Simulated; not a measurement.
**Strength of the C–Ge bond: C3H7FGe → C3H5 + GeH2F**

Species: C3H7FGe `C=C[CH2][GeH2][F]`, singlet; C3H5 `[CH2]C=C`, doublet; GeH2F `[F][GeH2]`, doublet. 

Shapes, held fixed at every level: PBE0-D4/def2-TZVP. Flexible molecules stand in one conformer, not always the lowest. Programs: an electronic-structure code. The zero-point and thermal change to 298 K, harmonic and unscaled (PBE0-D4/def2-TZVP), is -14.2 kJ/mol.

```csv
level,kind,ΔH(298 K) (kJ/mol),core time (sum over the molecules)
HF/def2-TZVPP,Hartree–Fock,+155.9,–
PBE-D4/def2-TZVPP,GGA,+257.8,19 s
B3LYP-D4/def2-TZVPP,global hybrid,+250.4,36 s
BHLYP-D4/def2-TZVPP,global hybrid,+251.3,25 s
wB97M-V/def2-TZVPP,range-separated hybrid,+272.4,89 s
wB97X-V/def2-TZVPP,range-separated hybrid,+278.4,62 s
B2PLYP/def2-TZVPP,double hybrid,+261.1,44 s
```

B2PLYP/def2-TZVPP gives ΔH(298 K) = +261.1 kJ/mol; the levels span +155.9 to +278.4. The median of the levels is +257.8. Hartree–Fock misses the correlation of the pair that is broken and comes out low. No measured value is set beside it here. Spin contamination: C3H5 (⟨S²⟩ up to 0.95). Open shells run unrestricted unless RO is named. Relativity is left out for Ge unless named. Correlated rows may include outer-core shells of Ge, which these sets cover unevenly. Core time is wall time times threads, on shared x86 and Arm servers, and rough.

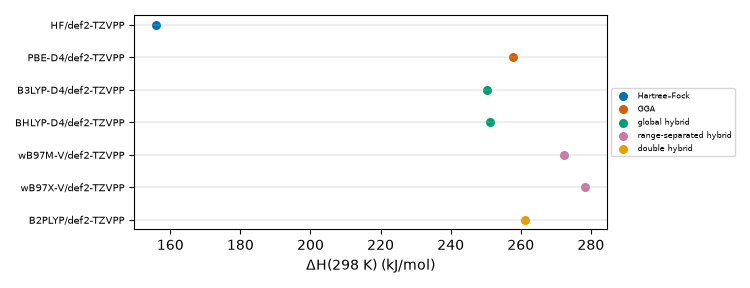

The values of the table, level by level.

Cost: 24 timed runs behind this (inputs of 4 to 12 atoms) took 1.4 s to 6.4 min of wall time each (median 6.5 s), on 2 to 4 threads of Arm Neoverse V1 (where recorded). Of these: PBE-D4/def2-TZVPP single point (3 runs), 1.4 to 2.9 s each; PBE0-D4/def2-TZVP vibrational analysis (3 runs), 15 s to 3.7 min each. This isn't a like-for-like benchmark. Some hosts were shared with other jobs. The program was a development build.
